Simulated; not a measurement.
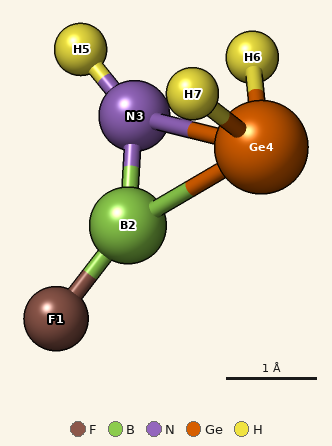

The starting structure (ball-and-stick view, seen at a tilt; atoms are numbered from 1 in the order of the input). Sticks mark near contacts. Bond lengths as drawn: B–F 1.32 Å, B–Ge 2.08 Å, B–N 1.35 Å, Ge–H 1.58 to 1.63 Å, Ge–N 2.26 Å and H–N 1.01 Å.

**GeBNH₃F: molecular dynamics (part 1 of 3)**

- system: GeBNH₃F
- method: RKS PBE0/def2-SVP

It belongs to a series of runs on one base structure; here: dynamics from the highest image of the converged band. Figures and captions count atoms from 1; the log counts them from 0 in places.

Output:
```
Engine: dft, x86_64-unknown-linux-gnu
Functional definition: PBE0
  parameter a = 0.25
  parameter kappa = 0.804
  parameter beta = 0.06672455060314922
  exchange = (1 - a)*pbe_x(kappa = kappa, mu = beta*pi^2/3) + a*exact_x
  correlation = pbe_c(beta = beta)
972 factors; integrals over basis functions are off by at most 3.4e-4 eV
mean field evaluation 1: about -61419.0843 eV, gradient 5.8e1 eV
mean field evaluation 2: about -61390.0102 eV, gradient 1.1e2 eV
mean field evaluation 4: about -61426.0587 eV, gradient 1.1e1 eV
mean field evaluation 8: about -61426.3374 eV, gradient 6.7e-1 eV
mean field evaluation 16: about -61426.3385 eV, gradient 7.3e-5 eV
mean field -61426.33850525 eV, -2257.3763038004 hartree, gradient 7.3e-5 eV, S^2 0.000000; 0 other end points of the search recorded, 0 dependent functions left out
the calculation of the forces begins
reference -61426.33852917 eV, -2257.3763046792 hartree; 28, 28 occupied and 61, 61 virtual orbitals, 972 factors
md step     0: t =     0.00 fs  T =   100.0 K  F+E_penalty+E_count = -61426.33850525 eV  E_kin = 0.064630 eV  conserved = -61426.27387525 eV  (29 SCF iters)
these checks for a lower state are left out or cut short: starts, cluster_reference, orbital_swaps, neighbouring_geometries, increment
972 factors; integrals over basis functions are off by at most 3.3e-4 eV
mean field -61426.33800816 eV, -2257.3762855327 hartree, gradient 9.2e-6 eV, S^2 0.000000; 0 other end points of the search recorded, 0 dependent functions left out
the calculation of the forces begins
reference -61426.33803210 eV, -2257.3762864124 hartree; 28, 28 occupied and 61, 61 virtual orbitals, 972 factors
md step     1: t =     0.50 fs  T =    99.2 K  F+E_penalty+E_count = -61426.33800816 eV  E_kin = 0.064136 eV  conserved = -61426.27387181 eV  (28 SCF iters)
[... from here on the SCF iterations and repeated set-up lines of each step are left out, up to the last step ...]
md step     2: t =     1.00 fs  T =    96.7 K  F+E_penalty+E_count = -61426.33634597 eV  E_kin = 0.062484 eV  conserved = -61426.27386150 eV  (28 SCF iters)
md step     3: t =     1.50 fs  T =    92.6 K  F+E_penalty+E_count = -61426.33368302 eV  E_kin = 0.059838 eV  conserved = -61426.27384542 eV  (27 SCF iters)
md step     4: t =     2.00 fs  T =    87.3 K  F+E_penalty+E_count = -61426.33027344 eV  E_kin = 0.056448 eV  conserved = -61426.27382568 eV  (28 SCF iters)
md step     5: t =     2.50 fs  T =    81.4 K  F+E_penalty+E_count = -61426.32643284 eV  E_kin = 0.052629 eV  conserved = -61426.27380392 eV  (27 SCF iters)
md step     6: t =     3.00 fs  T =    75.4 K  F+E_penalty+E_count = -61426.32251000 eV  E_kin = 0.048728 eV  conserved = -61426.27378204 eV  (26 SCF iters)
md step     7: t =     3.50 fs  T =    69.8 K  F+E_penalty+E_count = -61426.31885760 eV  E_kin = 0.045096 eV  conserved = -61426.27376139 eV  (27 SCF iters)
md step     8: t =     4.00 fs  T =    65.1 K  F+E_penalty+E_count = -61426.31580694 eV  E_kin = 0.042063 eV  conserved = -61426.27374358 eV  (26 SCF iters)
md step     9: t =     4.50 fs  T =    61.8 K  F+E_penalty+E_count = -61426.31364397 eV  E_kin = 0.039914 eV  conserved = -61426.27372983 eV  (26 SCF iters)
md step    10: t =     5.00 fs  T =    60.1 K  F+E_penalty+E_count = -61426.31258975 eV  E_kin = 0.038869 eV  conserved = -61426.27372104 eV  (26 SCF iters)
md step    11: t =     5.50 fs  T =    60.4 K  F+E_penalty+E_count = -61426.31278592 eV  E_kin = 0.039068 eV  conserved = -61426.27371764 eV  (27 SCF iters)
md step    12: t =     6.00 fs  T =    62.8 K  F+E_penalty+E_count = -61426.31428878 eV  E_kin = 0.040570 eV  conserved = -61426.27371916 eV  (26 SCF iters)
md step    13: t =     6.50 fs  T =    67.1 K  F+E_penalty+E_count = -61426.31707602 eV  E_kin = 0.043352 eV  conserved = -61426.27372424 eV  (26 SCF iters)
md step    14: t =     7.00 fs  T =    73.2 K  F+E_penalty+E_count = -61426.32106879 eV  E_kin = 0.047338 eV  conserved = -61426.27373043 eV  (26 SCF iters)
md step    15: t =     7.50 fs  T =    81.1 K  F+E_penalty+E_count = -61426.32617066 eV  E_kin = 0.052436 eV  conserved = -61426.27373422 eV  (28 SCF iters)
md step    16: t =     8.00 fs  T =    90.7 K  F+E_penalty+E_count = -61426.33232248 eV  E_kin = 0.058591 eV  conserved = -61426.27373161 eV  (28 SCF iters)
md step    17: t =     8.50 fs  T =   101.9 K  F+E_penalty+E_count = -61426.33956860 eV  E_kin = 0.065850 eV  conserved = -61426.27371811 eV  (26 SCF iters)
md step    18: t =     9.00 fs  T =   115.2 K  F+E_penalty+E_count = -61426.34812967 eV  E_kin = 0.074441 eV  conserved = -61426.27368849 eV  (26 SCF iters)
md step    19: t =     9.50 fs  T =   131.3 K  F+E_penalty+E_count = -61426.35847986 eV  E_kin = 0.084842 eV  conserved = -61426.27363834 eV  (34 SCF iters)
md step    20: t =    10.00 fs  T =   151.4 K  F+E_penalty+E_count = -61426.37142109 eV  E_kin = 0.097858 eV  conserved = -61426.27356314 eV  (33 SCF iters)
md step    21: t =    10.50 fs  T =   177.5 K  F+E_penalty+E_count = -61426.38815637 eV  E_kin = 0.114698 eV  conserved = -61426.27345841 eV  (30 SCF iters)
md step    22: t =    11.00 fs  T =   212.0 K  F+E_penalty+E_count = -61426.41036076 eV  E_kin = 0.137039 eV  conserved = -61426.27332213 eV  (33 SCF iters)
md step    23: t =    11.50 fs  T =   258.5 K  F+E_penalty+E_count = -61426.44023249 eV  E_kin = 0.167078 eV  conserved = -61426.27315489 eV  (33 SCF iters)
md step    24: t =    12.00 fs  T =   321.1 K  F+E_penalty+E_count = -61426.48049517 eV  E_kin = 0.207527 eV  conserved = -61426.27296798 eV  (33 SCF iters)
md step    25: t =    12.50 fs  T =   404.5 K  F+E_penalty+E_count = -61426.53425472 eV  E_kin = 0.261458 eV  conserved = -61426.27279675 eV  (32 SCF iters)
md step    26: t =    13.00 fs  T =   513.4 K  F+E_penalty+E_count = -61426.60451928 eV  E_kin = 0.331794 eV  conserved = -61426.27272481 eV  (32 SCF iters)
md step    27: t =    13.50 fs  T =   650.0 K  F+E_penalty+E_count = -61426.69303494 eV  E_kin = 0.420113 eV  conserved = -61426.27292211 eV  (32 SCF iters)
md step    28: t =    14.00 fs  T =   811.2 K  F+E_penalty+E_count = -61426.79793134 eV  E_kin = 0.524254 eV  conserved = -61426.27367689 eV  (32 SCF iters)
md step    29: t =    14.50 fs  T =   981.7 K  F+E_penalty+E_count = -61426.90981705 eV  E_kin = 0.634461 eV  conserved = -61426.27535630 eV  (32 SCF iters)
md step    30: t =    15.00 fs  T =  1128.0 K  F+E_penalty+E_count = -61427.00715902 eV  E_kin = 0.729027 eV  conserved = -61426.27813159 eV  (32 SCF iters)
md step    31: t =    15.50 fs  T =  1197.7 K  F+E_penalty+E_count = -61427.05534027 eV  E_kin = 0.774079 eV  conserved = -61426.28126119 eV  (32 SCF iters)
md step    32: t =    16.00 fs  T =  1141.1 K  F+E_penalty+E_count = -61427.01971256 eV  E_kin = 0.737482 eV  conserved = -61426.28223081 eV  (32 SCF iters)
md step    33: t =    16.50 fs  T =   966.6 K  F+E_penalty+E_count = -61426.90251876 eV  E_kin = 0.624724 eV  conserved = -61426.27779464 eV  (32 SCF iters)
md step    34: t =    17.00 fs  T =   794.5 K  F+E_penalty+E_count = -61426.78296798 eV  E_kin = 0.513499 eV  conserved = -61426.26946851 eV  (32 SCF iters)
md step    35: t =    17.50 fs  T =   802.9 K  F+E_penalty+E_count = -61426.78528827 eV  E_kin = 0.518916 eV  conserved = -61426.26637246 eV  (31 SCF iters)
md step    36: t =    18.00 fs  T =  1051.6 K  F+E_penalty+E_count = -61426.95266861 eV  E_kin = 0.679661 eV  conserved = -61426.27300711 eV  (31 SCF iters)
md step    37: t =    18.50 fs  T =  1404.9 K  F+E_penalty+E_count = -61427.18937258 eV  E_kin = 0.907972 eV  conserved = -61426.28140093 eV  (31 SCF iters)
md step    38: t =    19.00 fs  T =  1673.7 K  F+E_penalty+E_count = -61427.36607374 eV  E_kin = 1.081729 eV  conserved = -61426.28434446 eV  (32 SCF iters)
md step    39: t =    19.50 fs  T =  1768.3 K  F+E_penalty+E_count = -61427.42537637 eV  E_kin = 1.142838 eV  conserved = -61426.28253846 eV  (32 SCF iters)
md step    40: t =    20.00 fs  T =  1706.7 K  F+E_penalty+E_count = -61427.38229989 eV  E_kin = 1.103067 eV  conserved = -61426.27923255 eV  (27 SCF iters)
md step    41: t =    20.50 fs  T =  1553.5 K  F+E_penalty+E_count = -61427.28034320 eV  E_kin = 1.004025 eV  conserved = -61426.27631793 eV  (32 SCF iters)
md step    42: t =    21.00 fs  T =  1373.0 K  F+E_penalty+E_count = -61427.16161450 eV  E_kin = 0.887349 eV  conserved = -61426.27426506 eV  (32 SCF iters)
md step    43: t =    21.50 fs  T =  1213.7 K  F+E_penalty+E_count = -61427.05733915 eV  E_kin = 0.784383 eV  conserved = -61426.27295633 eV  (32 SCF iters)
md step    44: t =    22.00 fs  T =  1107.8 K  F+E_penalty+E_count = -61426.98813203 eV  E_kin = 0.715952 eV  conserved = -61426.27218048 eV  (33 SCF iters)
md step    45: t =    22.50 fs  T =  1074.8 K  F+E_penalty+E_count = -61426.96648057 eV  E_kin = 0.694674 eV  conserved = -61426.27180692 eV  (33 SCF iters)
md step    46: t =    23.00 fs  T =  1124.2 K  F+E_penalty+E_count = -61426.99842631 eV  E_kin = 0.726595 eV  conserved = -61426.27183106 eV  (32 SCF iters)
md step    47: t =    23.50 fs  T =  1255.1 K  F+E_penalty+E_count = -61427.08354894 eV  E_kin = 0.811160 eV  conserved = -61426.27238879 eV  (32 SCF iters)
md step    48: t =    24.00 fs  T =  1453.2 K  F+E_penalty+E_count = -61427.21296711 eV  E_kin = 0.939197 eV  conserved = -61426.27376990 eV  (32 SCF iters)
md step    49: t =    24.50 fs  T =  1684.9 K  F+E_penalty+E_count = -61427.36530720 eV  E_kin = 1.088931 eV  conserved = -61426.27637607 eV  (32 SCF iters)
md step    50: t =    25.00 fs  T =  1889.7 K  F+E_penalty+E_count = -61427.50171093 eV  E_kin = 1.221283 eV  conserved = -61426.28042829 eV  (32 SCF iters)
md step    51: t =    25.50 fs  T =  1980.5 K  F+E_penalty+E_count = -61427.56506302 eV  E_kin = 1.280026 eV  conserved = -61426.28503702 eV  (32 SCF iters)
md step    52: t =    26.00 fs  T =  1873.6 K  F+E_penalty+E_count = -61427.49757666 eV  E_kin = 1.210894 eV  conserved = -61426.28668256 eV  (32 SCF iters)
md step    53: t =    26.50 fs  T =  1570.4 K  F+E_penalty+E_count = -61427.29505463 eV  E_kin = 1.014925 eV  conserved = -61426.28012994 eV  (32 SCF iters)
md step    54: t =    27.00 fs  T =  1246.3 K  F+E_penalty+E_count = -61427.07293193 eV  E_kin = 0.805494 eV  conserved = -61426.26743761 eV  (32 SCF iters)
md step    55: t =    27.50 fs  T =  1167.8 K  F+E_penalty+E_count = -61427.01835464 eV  E_kin = 0.754732 eV  conserved = -61426.26362266 eV  (32 SCF iters)
md step    56: t =    28.00 fs  T =  1407.9 K  F+E_penalty+E_count = -61427.18430062 eV  E_kin = 0.909920 eV  conserved = -61426.27438040 eV  (32 SCF iters)
md step    57: t =    28.50 fs  T =  1751.9 K  F+E_penalty+E_count = -61427.41739590 eV  E_kin = 1.132244 eV  conserved = -61426.28515170 eV  (28 SCF iters)
md step    58: t =    29.00 fs  T =  1951.9 K  F+E_penalty+E_count = -61427.54836991 eV  E_kin = 1.261539 eV  conserved = -61426.28683079 eV  (32 SCF iters)
md step    59: t =    29.50 fs  T =  1931.5 K  F+E_penalty+E_count = -61427.53114488 eV  E_kin = 1.248321 eV  conserved = -61426.28282434 eV  (32 SCF iters)
md step    60: t =    30.00 fs  T =  1752.2 K  F+E_penalty+E_count = -61427.41051577 eV  E_kin = 1.132429 eV  conserved = -61426.27808654 eV  (32 SCF iters)
md step    61: t =    30.50 fs  T =  1511.5 K  F+E_penalty+E_count = -61427.25156788 eV  E_kin = 0.976905 eV  conserved = -61426.27466280 eV  (32 SCF iters)
md step    62: t =    31.00 fs  T =  1287.7 K  F+E_penalty+E_count = -61427.10495887 eV  E_kin = 0.832268 eV  conserved = -61426.27269137 eV  (33 SCF iters)
md step    63: t =    31.50 fs  T =  1128.8 K  F+E_penalty+E_count = -61427.00131044 eV  E_kin = 0.729568 eV  conserved = -61426.27174217 eV  (33 SCF iters)
md step    64: t =    32.00 fs  T =  1059.2 K  F+E_penalty+E_count = -61426.95597257 eV  E_kin = 0.684562 eV  conserved = -61426.27141060 eV  (33 SCF iters)
md step    65: t =    32.50 fs  T =  1087.7 K  F+E_penalty+E_count = -61426.97448123 eV  E_kin = 0.702990 eV  conserved = -61426.27149167 eV  (33 SCF iters)
md step    66: t =    33.00 fs  T =  1212.3 K  F+E_penalty+E_count = -61427.05549281 eV  E_kin = 0.783489 eV  conserved = -61426.27200369 eV  (33 SCF iters)
md step    67: t =    33.50 fs  T =  1419.4 K  F+E_penalty+E_count = -61427.19056210 eV  E_kin = 0.917389 eV  conserved = -61426.27317319 eV  (33 SCF iters)
md step    68: t =    34.00 fs  T =  1679.7 K  F+E_penalty+E_count = -61427.36099339 eV  E_kin = 1.085607 eV  conserved = -61426.27538633 eV  (33 SCF iters)
md step    69: t =    34.50 fs  T =  1940.0 K  F+E_penalty+E_count = -61427.53278894 eV  E_kin = 1.253802 eV  conserved = -61426.27898705 eV  (32 SCF iters)
md step    70: t =    35.00 fs  T =  2119.3 K  F+E_penalty+E_count = -61427.65335156 eV  E_kin = 1.369728 eV  conserved = -61426.28362352 eV  (32 SCF iters)
md step    71: t =    35.50 fs  T =  2125.1 K  F+E_penalty+E_count = -61427.66036260 eV  E_kin = 1.373454 eV  conserved = -61426.28690837 eV  (32 SCF iters)
md step    72: t =    36.00 fs  T =  1913.8 K  F+E_penalty+E_count = -61427.52084529 eV  E_kin = 1.236907 eV  conserved = -61426.28393805 eV  (32 SCF iters)
md step    73: t =    36.50 fs  T =  1587.5 K  F+E_penalty+E_count = -61427.29882062 eV  E_kin = 1.025982 eV  conserved = -61426.27283879 eV  (32 SCF iters)
md step    74: t =    37.00 fs  T =  1394.6 K  F+E_penalty+E_count = -61427.16547233 eV  E_kin = 0.901314 eV  conserved = -61426.26415790 eV  (33 SCF iters)
md step    75: t =    37.50 fs  T =  1508.2 K  F+E_penalty+E_count = -61427.24444092 eV  E_kin = 0.974725 eV  conserved = -61426.26971622 eV  (29 SCF iters)
md step    76: t =    38.00 fs  T =  1820.0 K  F+E_penalty+E_count = -61427.45768123 eV  E_kin = 1.176273 eV  conserved = -61426.28140793 eV  (32 SCF iters)
md step    77: t =    38.50 fs  T =  2078.1 K  F+E_penalty+E_count = -61427.62942875 eV  E_kin = 1.343066 eV  conserved = -61426.28636226 eV  (32 SCF iters)
md step    78: t =    39.00 fs  T =  2140.1 K  F+E_penalty+E_count = -61427.66733745 eV  E_kin = 1.383169 eV  conserved = -61426.28416869 eV  (32 SCF iters)
md step    79: t =    39.50 fs  T =  2021.1 K  F+E_penalty+E_count = -61427.58601829 eV  E_kin = 1.306246 eV  conserved = -61426.27977219 eV  (32 SCF iters)
md step    80: t =    40.00 fs  T =  1804.3 K  F+E_penalty+E_count = -61427.44224102 eV  E_kin = 1.166116 eV  conserved = -61426.27612537 eV  (31 SCF iters)
md step    81: t =    40.50 fs  T =  1569.8 K  F+E_penalty+E_count = -61427.28837198 eV  E_kin = 1.014540 eV  conserved = -61426.27383156 eV  (31 SCF iters)
md step    82: t =    41.00 fs  T =  1372.1 K  F+E_penalty+E_count = -61427.15935076 eV  E_kin = 0.886786 eV  conserved = -61426.27256511 eV  (32 SCF iters)
md step    83: t =    41.50 fs  T =  1243.0 K  F+E_penalty+E_count = -61427.07528305 eV  E_kin = 0.803358 eV  conserved = -61426.27192464 eV  (32 SCF iters)
md step    84: t =    42.00 fs  T =  1198.9 K  F+E_penalty+E_count = -61427.04653464 eV  E_kin = 0.774820 eV  conserved = -61426.27171417 eV  (32 SCF iters)
md step    85: t =    42.50 fs  T =  1244.7 K  F+E_penalty+E_count = -61427.07640532 eV  E_kin = 0.804435 eV  conserved = -61426.27197049 eV  (32 SCF iters)
md step    86: t =    43.00 fs  T =  1373.4 K  F+E_penalty+E_count = -61427.16055737 eV  E_kin = 0.887628 eV  conserved = -61426.27292899 eV  (32 SCF iters)
md step    87: t =    43.50 fs  T =  1560.8 K  F+E_penalty+E_count = -61427.28368361 eV  E_kin = 1.008722 eV  conserved = -61426.27496163 eV  (32 SCF iters)
md step    88: t =    44.00 fs  T =  1758.0 K  F+E_penalty+E_count = -61427.41461021 eV  E_kin = 1.136222 eV  conserved = -61426.27838847 eV  (31 SCF iters)
md step    89: t =    44.50 fs  T =  1888.3 K  F+E_penalty+E_count = -61427.50328979 eV  E_kin = 1.220412 eV  conserved = -61426.28287780 eV  (31 SCF iters)
md step    90: t =    45.00 fs  T =  1861.4 K  F+E_penalty+E_count = -61427.48923224 eV  E_kin = 1.203006 eV  conserved = -61426.28622634 eV  (32 SCF iters)
md step    91: t =    45.50 fs  T =  1630.9 K  F+E_penalty+E_count = -61427.33787337 eV  E_kin = 1.054019 eV  conserved = -61426.28385388 eV  (32 SCF iters)
md step    92: t =    46.00 fs  T =  1285.4 K  F+E_penalty+E_count = -61427.10443068 eV  E_kin = 0.830760 eV  conserved = -61426.27367103 eV  (32 SCF iters)
md step    93: t =    46.50 fs  T =  1057.5 K  F+E_penalty+E_count = -61426.94842315 eV  E_kin = 0.683433 eV  conserved = -61426.26499065 eV  (33 SCF iters)
md step    94: t =    47.00 fs  T =  1122.0 K  F+E_penalty+E_count = -61426.99464801 eV  E_kin = 0.725155 eV  conserved = -61426.26949290 eV  (29 SCF iters)
md step    95: t =    47.50 fs  T =  1391.4 K  F+E_penalty+E_count = -61427.17981709 eV  E_kin = 0.899251 eV  conserved = -61426.28056573 eV  (31 SCF iters)
md step    96: t =    48.00 fs  T =  1628.4 K  F+E_penalty+E_count = -61427.33798174 eV  E_kin = 1.052451 eV  conserved = -61426.28553085 eV  (32 SCF iters)
md step    97: t =    48.50 fs  T =  1693.3 K  F+E_penalty+E_count = -61427.37774885 eV  E_kin = 1.094366 eV  conserved = -61426.28338294 eV  (32 SCF iters)
md step    98: t =    49.00 fs  T =  1599.8 K  F+E_penalty+E_count = -61427.31300050 eV  E_kin = 1.033923 eV  conserved = -61426.27907732 eV  (31 SCF iters)
md step    99: t =    49.50 fs  T =  1427.8 K  F+E_penalty+E_count = -61427.19858137 eV  E_kin = 0.922814 eV  conserved = -61426.27576758 eV  (31 SCF iters)
md step   100: t =    50.00 fs  T =  1249.1 K  F+E_penalty+E_count = -61427.08128473 eV  E_kin = 0.807313 eV  conserved = -61426.27397215 eV  (32 SCF iters)
md step   101: t =    50.50 fs  T =  1106.2 K  F+E_penalty+E_count = -61426.98805473 eV  E_kin = 0.714943 eV  conserved = -61426.27311162 eV  (32 SCF iters)
md step   102: t =    51.00 fs  T =  1020.7 K  F+E_penalty+E_count = -61426.93228683 eV  E_kin = 0.659661 eV  conserved = -61426.27262608 eV  (32 SCF iters)
md step   103: t =    51.50 fs  T =  1004.4 K  F+E_penalty+E_count = -61426.92143772 eV  E_kin = 0.649117 eV  conserved = -61426.27232044 eV  (33 SCF iters)
md step   104: t =    52.00 fs  T =  1063.9 K  F+E_penalty+E_count = -61426.95988300 eV  E_kin = 0.687583 eV  conserved = -61426.27229965 eV  (32 SCF iters)
md step   105: t =    52.50 fs  T =  1198.4 K  F+E_penalty+E_count = -61427.04739288 eV  E_kin = 0.774557 eV  conserved = -61426.27283633 eV  (32 SCF iters)
md step   106: t =    53.00 fs  T =  1393.9 K  F+E_penalty+E_count = -61427.17512470 eV  E_kin = 0.900846 eV  conserved = -61426.27427892 eV  (31 SCF iters)
md step   107: t =    53.50 fs  T =  1615.2 K  F+E_penalty+E_count = -61427.32078447 eV  E_kin = 1.043876 eV  conserved = -61426.27690807 eV  (31 SCF iters)
md step   108: t =    54.00 fs  T =  1802.7 K  F+E_penalty+E_count = -61427.44560511 eV  E_kin = 1.165093 eV  conserved = -61426.28051163 eV  (31 SCF iters)
md step   109: t =    54.50 fs  T =  1882.1 K  F+E_penalty+E_count = -61427.49990541 eV  E_kin = 1.216392 eV  conserved = -61426.28351339 eV  (31 SCF iters)
md step   110: t =    55.00 fs  T =  1804.9 K  F+E_penalty+E_count = -61427.44903447 eV  E_kin = 1.166498 eV  conserved = -61426.28253610 eV  (31 SCF iters)
md step   111: t =    55.50 fs  T =  1617.6 K  F+E_penalty+E_count = -61427.32096303 eV  E_kin = 1.045461 eV  conserved = -61426.27550170 eV  (31 SCF iters)
md step   112: t =    56.00 fs  T =  1481.8 K  F+E_penalty+E_count = -61427.22587819 eV  E_kin = 0.957707 eV  conserved = -61426.26817083 eV  (32 SCF iters)
md step   113: t =    56.50 fs  T =  1544.8 K  F+E_penalty+E_count = -61427.26842213 eV  E_kin = 0.998426 eV  conserved = -61426.26999575 eV  (29 SCF iters)
```

Cost: the PBE0/def2-SVP dynamics run behind this (7 atoms in its input) took 2.3 min of wall time on 2 threads of AMD EPYC 9R45 (Zen 5), with a peak memory of 0.2 GiB. The command was `dft run input.yaml --threads 2 --pin off --max-ram 3072MiB --backend cpu --events-out ev --progress --plain --runs-dir out`. The host was shared with other jobs. The program was a development build.
